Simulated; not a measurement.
# Changing one interface of Au/MgO/Ag, part 2 of 6

The clean Au/MgO/Ag junction against two with a changed interface. The lower electrode is Au fcc(111), the upper one Ag fcc(111); the barrier is MgO rock salt(111) (O and Mg faces). In the first transport cell, after relaxation, the nearest pair of electrode and barrier is Au–O at 2.10 Å, along the normal, at the lower face and Ag–Mg at 2.68 Å, along the normal, at the upper one. Added layers are forced onto the same net, whatever their own spacing. All share a net of side 3.005 Å, which strains the lower electrode by +2.2 %, the upper one by +2.4 % and the barrier by +0.0 %, against typed lattice constants near PBE's. The first steps treat the bulk electrodes alone.

PBE DFT, plane waves, PAW files (the session's first sound run).

So far: The structure; Layer spacing of the electrode, electrode Au fcc(111); The strained electrode, electrode Ag fcc(111).

## Step 4: Relaxation, 14 atoms, spin none, start network

System of this step: Au/MgO/Ag. The cell holds 14 atoms: 4 Au, 3 O, 3 Mg and 4 Ag. Cell: a = 3.005 Å, b = 3.005 Å, c = 41.278 Å, α = 90.0°, β = 90.0°, γ = 120.0°. Vacuum lies along c.

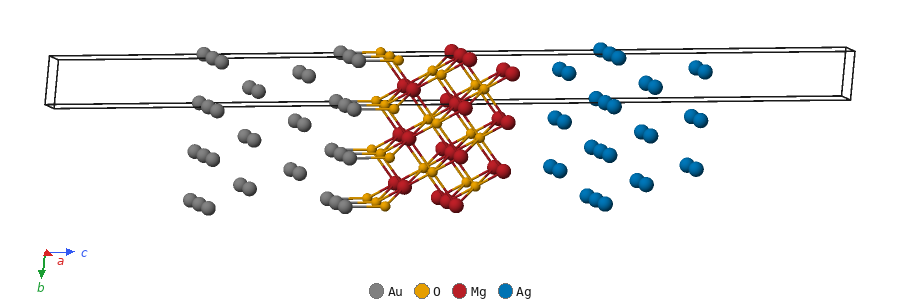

The cell of this step (gold grey, oxygen orange, magnesium red, silver blue). 2×3×1 cells are drawn. Some periodic images of atoms are drawn too.

The starting distances are typed guesses, too rough for a quantity that is exponential in distance. A short slab in vacuum serves: only the barrier and the layers next to it are taken over, and later cells can add or drop layers in the barrier's middle. The dipole correction removes the field that unlike faces would set up across the vacuum.

Input file input.yaml:

```yaml
crystal:
  lattice:
    - [3.005, 0.0, 0.0]
    - [-1.5025, 2.6024063384, 0.0]
    - [0.0, 0.0, 41.2783162529]
  atoms:
    - { symbol: Au, position: [0.0, 0.0, 0.1938063547] }
    - { symbol: Au, position: [0.33333333, 0.66666667, 0.2511129689] }
    - { symbol: Au, position: [0.66666667, 0.33333333, 0.3084195831] }
    - { symbol: Au, position: [0.0, 0.0, 0.3657261974] }
    - { symbol: O, position: [0.0, 0.0, 0.4158735916] }
    - { symbol: Mg, position: [0.33333333, 0.66666667, 0.4455968866] }
    - { symbol: O, position: [0.66666667, 0.33333333, 0.4753201815] }
    - { symbol: Mg, position: [0.0, 0.0, 0.5050434765] }
    - { symbol: O, position: [0.33333333, 0.66666667, 0.5347667714] }
    - { symbol: Mg, position: [0.66666667, 0.33333333, 0.5644900663] }
    - { symbol: Ag, position: [0.66666667, 0.33333333, 0.6349871278] }
    - { symbol: Ag, position: [0.0, 0.0, 0.692055967] }
    - { symbol: Ag, position: [0.33333333, 0.66666667, 0.7491248062] }
    - { symbol: Ag, position: [0.66666667, 0.33333333, 0.8061936453] }
kpoints:
  mp_grid: { grid: [12, 12, 1] }
scf:
  occupations: { method: fermi_dirac, width: 0.1 }
  max_iter: 150
hamiltonian:
  xc: pbe
efield:
  axis: 3
  dipole_correction: true
relax:
  f_tol: 0.04
  max_steps: 60
output:
  forces: true
```

Launch:

```sh
$ dft run input.yaml --threads 4 --pin off --max-ram 12288MiB --backend cpu --events-out ev --progress --plain --runs-dir out
```

Numbers of over 12 decimals in the logs are rounded to 6 here.

What it wrote:

```text
[...]
Crystal: 14 atoms, lattice volume = 322.806 Å³
Basis set: ecut = 420 eV, 6101 PW (Γ), exchange–correlation on 48×48×576 points (8 copies of the dense FFT grid, shifted against one another)
Bands: 120, of which v1, the nominal top of the filled ones, is band 100 counted from 1 (99 counted from 0)
Symmetry: 6 space group operations
[...]
k-points: 19 of 144 (time reversal used)
[...]
SCF iter   1: F=—  HF=-90437.733961 eV  |F-HF|=—  |Δ(HF+E_count)|=         —  Δρ=1.03e-2  dr2=2.82e1  ethr=1.77e-3  p=-0.013 e·Å  D=-7.55e-3 V/Å  ΔV_dip=0.31 eV  dr2_dipole=2.98e1  V_vac-E_F(+/−)=4.90/4.58 eV  ⟨swp⟩=6.6  Hψ=9008  notcnv=0  defer=130
efield: sawtooth ramp at fractional position 0.9500 (placed from the atoms, in the widest stretch of the axis that holds none; the zero of the levels goes with the place), width 0.1000; the density the first Hamiltonian is built on has a dipole p = -0.013 e·Å; the dipole correction subtracts the counter field D = -7.55e-3 V/Å, which shifts the + side's vacuum level by +0.31 eV against the − side's; the planar-averaged density in the ramp window peaks in size at 1.1e-4 e/Å³
[...]
SCF iter   2: F=—  HF=-90438.182462 eV  |F-HF|=—  |Δ(HF+E_count)|=   4.49e-1  Δρ=4.55e-2  dr2=7.04e1  ethr=1.77e-3  p=0.030 e·Å  D=1.69e-2 V/Å  ΔV_dip=-0.70 eV  dr2_dipole=6.72e0  V_vac-E_F(+/−)=3.73/4.43 eV  ⟨swp⟩=2.2  Hψ=2793  notcnv=0  defer=166
[...]
SCF iter  14: F=-90437.403769 eV  HF=-90437.403774 eV  |F-HF|=4.85e-6  |Δ(HF+E_count)|=   1.77e-6  Δρ=2.19e-5  dr2=4.66e-6  ethr=2.00e-8  p=0.034 e·Å  D=1.90e-2 V/Å  ΔV_dip=-0.78 eV  dr2_dipole=5.87e-7  V_vac-E_F(+/−)=4.32/5.10 eV  ⟨swp⟩=4.0  Hψ=6218  notcnv=0
SCF 1 converged in 14 iterations: F = -90437.403769 eV  dr2 = 4.66e-6
[...]
relax step   1: F+E_penalty+E_count = -90437.40376877 eV  Δ(F+E_penalty+E_count) = +0.000e0 eV  max|allowed force component| = 2.502e0 eV/Å  Δτ_max = 0.0000 Å  (14 SCF iters, dr2 threshold 4.00e-5 eV, accepted)
[...]
SCF iter   1: F=—  HF=-90437.819339 eV  |F-HF|=—  |Δ(HF+E_count)|=         —  Δρ=9.01e-3  dr2=8.66e-1  ethr=4.19e-4  p=0.034 e·Å  D=1.90e-2 V/Å  ΔV_dip=-0.78 eV  dr2_dipole=4.78e-6  V_vac-E_F(+/−)=4.38/5.16 eV  ⟨swp⟩=1.2  Hψ=8549  notcnv=0  defer=164
efield: sawtooth ramp at fractional position 0.9500 (handed on by an earlier solve), width 0.1000; the density the first Hamiltonian is built on has a dipole p = 0.034 e·Å; the dipole correction subtracts the counter field D = 1.90e-2 V/Å, which shifts the + side's vacuum level by -0.78 eV against the − side's; the planar-averaged density in the ramp window peaks in size at 9.0e-6 e/Å³
[...]
SCF iter   2: F=—  HF=-90437.782945 eV  |F-HF|=—  |Δ(HF+E_count)|=   3.64e-2  Δρ=6.61e-3  dr2=2.56e-1  ethr=4.19e-4  p=0.040 e·Å  D=2.23e-2 V/Å  ΔV_dip=-0.92 eV  dr2_dipole=4.23e-2  V_vac-E_F(+/−)=4.37/5.29 eV  ⟨swp⟩=2.1  Hψ=3341  notcnv=0  defer=164
[...]
SCF iter   6: F=-90437.735556 eV  HF=-90437.735630 eV  |F-HF|=7.35e-5  |Δ(HF+E_count)|=   1.17e-5  Δρ=7.70e-5  dr2=6.86e-5  ethr=5.00e-8  p=0.033 e·Å  D=1.87e-2 V/Å  ΔV_dip=-0.77 eV  dr2_dipole=1.28e-5  V_vac-E_F(+/−)=4.33/5.10 eV  ⟨swp⟩=3.1  Hψ=8460  notcnv=0
SCF 2 converged in 6 iterations: F = -90437.735556 eV  dr2 = 6.86e-5
relax step   2: F+E_penalty+E_count = -90437.73555613 eV  Δ(F+E_penalty+E_count) = -3.318e-1 eV  max|allowed force component| = 1.615e0 eV/Å  Δτ_max = 0.1916 Å  (6 SCF iters, dr2 threshold 1.00e-4 eV, accepted)
[...]
SCF iter   6: F=-90438.068150 eV  HF=-90438.068188 eV  |F-HF|=3.85e-5  |Δ(HF+E_count)|=   3.06e-5  Δρ=7.01e-5  dr2=4.90e-5  ethr=5.00e-8  p=0.032 e·Å  D=1.77e-2 V/Å  ΔV_dip=-0.73 eV  dr2_dipole=3.75e-7  V_vac-E_F(+/−)=4.36/5.09 eV  ⟨swp⟩=3.1  Hψ=8769  notcnv=0
SCF 3 converged in 6 iterations: F = -90438.068150 eV  dr2 = 4.90e-5
relax step   3: F+E_penalty+E_count = -90438.06814958 eV  Δ(F+E_penalty+E_count) = -3.326e-1 eV  max|allowed force component| = 6.197e-1 eV/Å  Δτ_max = 0.1949 Å  (6 SCF iters, dr2 threshold 1.00e-4 eV, accepted)
[...]
relax step   4: F+E_penalty+E_count = -90438.14305387 eV  Δ(F+E_penalty+E_count) = -7.490e-2 eV  max|allowed force component| = 3.270e-1 eV/Å  Δτ_max = 0.0845 Å  (6 SCF iters, dr2 threshold 5.66e-5 eV, accepted)
[...]
relax step   5: F+E_penalty+E_count = -90438.15553262 eV  Δ(F+E_penalty+E_count) = -1.248e-2 eV  max|allowed force component| = 2.384e-1 eV/Å  Δτ_max = 0.0737 Å  (7 SCF iters, dr2 threshold 1.58e-5 eV, accepted)
[...]
relax step   6: F+E_penalty+E_count = -90438.15811013 eV  Δ(F+E_penalty+E_count) = -2.578e-3 eV  max|allowed force component| = 4.668e-2 eV/Å  Δτ_max = 0.0195 Å  (5 SCF iters, dr2 threshold 1.58e-5 eV, accepted)
SCF iter   1: F=—  HF=-90438.158108 eV  |F-HF|=—  |Δ(HF+E_count)|=         —  Δρ=2.85e-4  dr2=1.05e-3  ethr=2.78e-6  p=0.031 e·Å  D=1.74e-2 V/Å  ΔV_dip=-0.72 eV  dr2_dipole=7.79e-6  V_vac-E_F(+/−)=4.36/5.08 eV  ⟨swp⟩=2.1  Hψ=3953  notcnv=0  defer=181
[...]
SCF iter   6: F=-90438.158193 eV  HF=-90438.158193 eV  |F-HF|=1.86e-8  |Δ(HF+E_count)|=   1.49e-8  Δρ=2.23e-6  dr2=2.70e-8  ethr=5.00e-11  p=0.031 e·Å  D=1.74e-2 V/Å  ΔV_dip=-0.72 eV  dr2_dipole=2.44e-9  V_vac-E_F(+/−)=4.36/5.08 eV  ⟨swp⟩=4.9  Hψ=7688  notcnv=0
SCF 7 converged in 6 iterations: F = -90438.158193 eV  dr2 = 2.70e-8
relax step   7: F+E_penalty+E_count = -90438.15819253 eV  Δ(F+E_penalty+E_count) = -8.240e-5 eV  max|allowed force component| = 2.426e-2 eV/Å  Δτ_max = 0.0052 Å  (6 SCF iters, accepted)
SCF converged after 6 iterations
Free energy (F): -90438.158193 eV
[...]
Internal energy: -90438.057156 eV  (E = F + TS)
E sigma→0 (E₀):  -90438.107674 eV
Entropy (-TS):   -0.101037 eV (-7.217 meV/atom)
Fermi energy:    7.827144 eV
Dipole field:    D = 0.017328 V/Å  (p = 0.030913 e·Å, saw-weighted, corrected)
Work function:   Φ+ = 4.3612 eV   Φ− = 5.0766 eV
Levels:          The Fermi level and band energies are counted from a zero that moves with the ramp; work functions are not
[...]
--- Forces (eV/Å), atoms counted from 1 ---
  atom   1  Au     0.00000000    -0.00000000    -0.00026315
  atom   2  Au     0.00000000     0.00000000     0.00099052
  atom   3  Au     0.00000000    -0.00000000    -0.00382750
  atom   4  Au    -0.00000000     0.00000000    -0.00931851
  atom   5  O     -0.00000000     0.00000000     0.01316302
  atom   6  Mg     0.00000000    -0.00000000    -0.02426222
  atom   7  O     -0.00000000     0.00000000     0.02385955
  atom   8  Mg     0.00000000    -0.00000000     0.02414186
  atom   9  O      0.00000000    -0.00000000    -0.02337814
  atom  10  Mg     0.00000000    -0.00000000    -0.00010629
  atom  11  Ag     0.00000000    -0.00000000    -0.00033118
  atom  12  Ag     0.00000000    -0.00000000    -0.00024110
  atom  13  Ag     0.00000000    -0.00000000    -0.00078452
  atom  14  Ag    -0.00000000     0.00000000     0.00036400
  max |Σ_I F_I| component: 6.35e-6 eV/Å
--- Relaxed structure (7 steps of the walk, 7 accepted, 0 SCFs on fresh bases) ---
  F+E_penalty+E_count = -90438.15819253 eV   max|allowed force component| = 2.426e-2 eV/Å
  atoms:
    - { symbol: Au, position: [2.8117641706124183e-17, -6.608470383688895e-17, 0.201947] }
    - { symbol: Au, position: [0.333333, 0.666667, 0.258442] }
    - { symbol: Au, position: [0.666667, 0.333333, 0.314312] }
    - { symbol: Au, position: [2.596088168365037e-17, -6.608470383688699e-17, 0.369624] }
    - { symbol: O, position: [2.6295957754309864e-17, -6.6084703836888e-17, 0.420431] }
    - { symbol: Mg, position: [0.333333, 0.666667, 0.441526] }
    - { symbol: O, position: [0.666667, 0.333333, 0.478370] }
    - { symbol: Mg, position: [2.2516750438637922e-17, -6.608470383688938e-17, 0.502166] }
    - { symbol: O, position: [0.333333, 0.666667, 0.538878] }
    - { symbol: Mg, position: [0.666667, 0.333333, 0.563144] }
    - { symbol: Ag, position: [0.666667, 0.333333, 0.628078] }
    - { symbol: Ag, position: [2.0643798296244867e-17, -6.608470383688706e-17, 0.685495] }
    - { symbol: Ag, position: [0.333333, 0.666667, 0.741868] }
    - { symbol: Ag, position: [0.666667, 0.333333, 0.798237] }
```

Run time: 89 s. Hardware: 4 threads of Arm Neoverse V2, shared host; peak memory 1.4 GiB; 5.8 min of CPU time.

The steps of the relaxation:

```
step  energy less that of the first step (eV)  largest force component (eV/Å)
   1                                   0.0000                          2.5024
   2                                  -0.3318                          1.6145
   3                                  -0.6644                          0.6197
   4                                  -0.7393                          0.3270
   5                                  -0.7518                          0.2384
   6                                  -0.7543                          0.0467
   7                                  -0.7544                          0.0243
```

The run keeps the 6 symmetry operations that it works with, so distortions that break them were not tested.

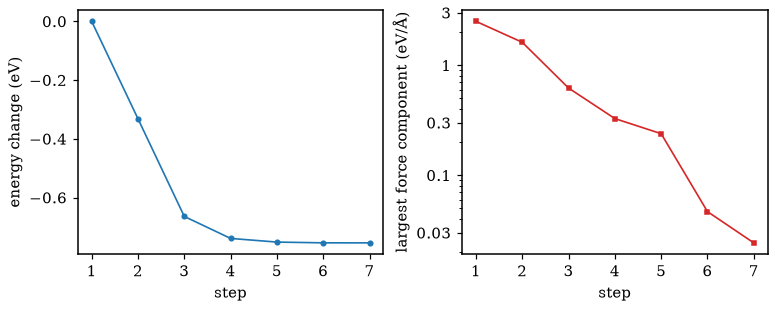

Energy and largest force along the relaxation.

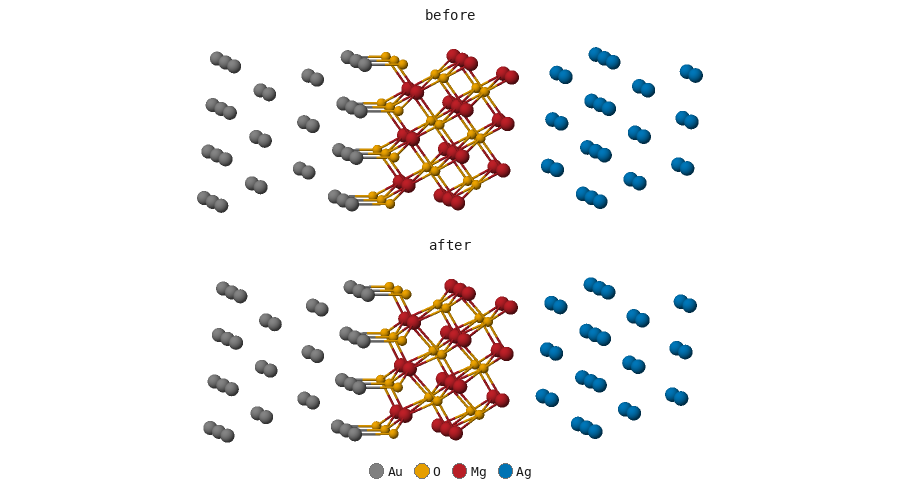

Before and after, at one scale.

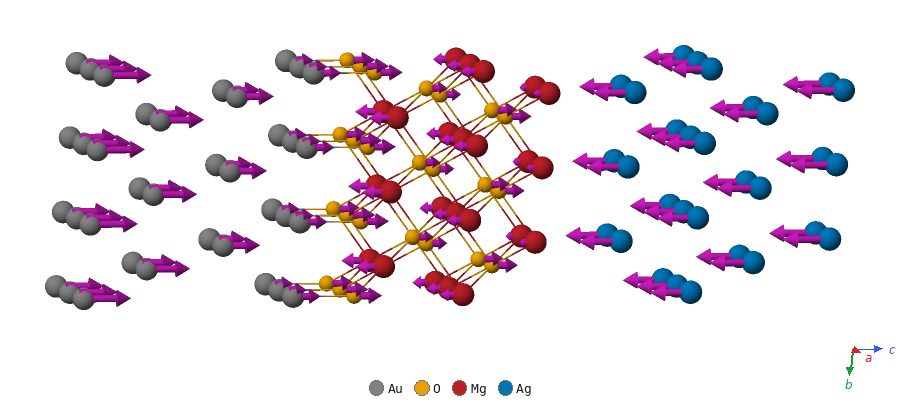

Displacements in the relaxation, exaggerated; the longest in the cell stands for 0.34 Å. 2×3×1 cells are drawn. Some periodic images of atoms are drawn too.

The atoms that moved most (Å):

```
atom     dx     dy      dz  length
 Au1  0.000  0.000   0.336   0.336
Ag14  0.000  0.000  -0.328   0.328
 Au2  0.000  0.000   0.303   0.303
Ag13  0.000  0.000  -0.300   0.300
Ag11  0.000  0.000  -0.285   0.285
Ag12  0.000  0.000  -0.271   0.271
 Au3  0.000  0.000   0.243   0.243
  O5  0.000  0.000   0.188   0.188
```

This step gave:

| Item | Value |
| --- | --- |
| free energy | -90438.1582 eV |
| Fermi energy | 7.827 eV |
| work function, upper face | 4.361 eV |
| work function, lower face | 5.077 eV |
| dipole moment | 0.03091 e·Å |
| dipole field | 0.01733 V/Å |

The largest force component on a free atom ends at 0.024 eV/Å. The work functions of the outer faces are 5.08 and 4.36 eV.

(Continued in part 3 of 6.)

[Logs are printed without paths, hosts, clocks, repeated set-up lines and the standing remarks that a program may print on its own settings, such as how far it seeks lower states.]

[Hosts, paths, dates, database ids (printed as entryN), source tags and the programs' standing remarks are cut or masked in the printed files.]
